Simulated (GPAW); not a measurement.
# Polarising 1T-IrO2 monolayer with a field along the normal

The dipole of the cell at several fields, atoms fixed. What does the strongest field give, and what length does the slope stand for?

How it was computed: GPAW 26.7.0, plane waves (500 eV), PAW setups, PBE, 12×12 mesh, a dipole layer in the vacuum; geometry relaxed without an applied field with GPAW. The cell's area is 8.36 Å², and e/ε0 = 180.95 V Å.

Results, with one row withheld:

```tsv
field (V/Å)	dipole (e Å)
−0.2	−0.0274
−0.1	−0.0137
−0.05	−0.0068
0.05	0.0068
0.1	0.0137
0.2	0.0274
0.3	?
```

**Question.** What is the dipole at 0.3 V/Å?

A: A line through the 6 points has the slope α = 0.137 e Å per V/Å and the intercept p₀ = 0.0000 e Å (r.m.s. residual 2.8e−05). At 0.3 V/Å it gives p = 0.0000 + 0.137 × 0.3 = 0.0411 e Å; the run gives 0.0411 e Å, so the response stays linear to 0.0 % of the induced part. Dividing by ε0 and the area: α/(ε0 A) = 0.137 × 180.95 / 8.36 = 2.96 Å, against 1.84 Å between the outer nuclei.

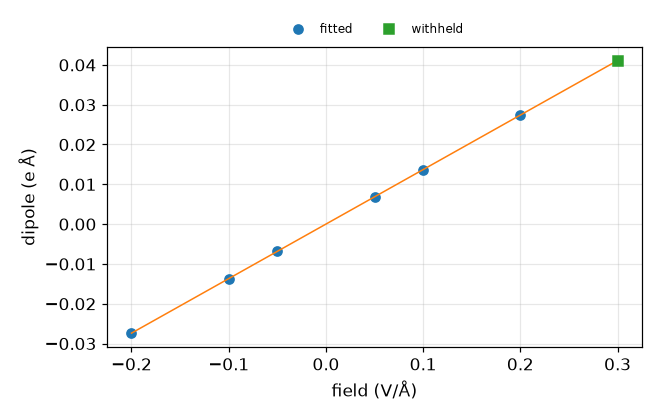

The line and the withheld run.

**Limits.** This is the electronic response alone; ions that move would add to it in polar layers. No run was spin-polarised, so magnetic states weren't tested. Spin-orbit coupling is left out, which matters for the heavier atoms here.

Wall times in the study that this comes from, which may hold more runs than are used here (GPAW, PBE, IrO2, 3 atoms, k-mesh 12×12), all on 1 thread of Intel Xeon at 2.60GHz (Ice Lake), shared host:

| run | cutoff | runs | wall time |
| --- | --- | --- | --- |
| relaxation | 600 eV | 1 | 5.1 min |
| whole script | 500 eV | 8 | 28 s to 1.7 min each |

[Logs are printed without paths, hosts, clocks, repeated set-up lines and the standing remarks that a program may print on its own settings, such as how far it seeks lower states.]
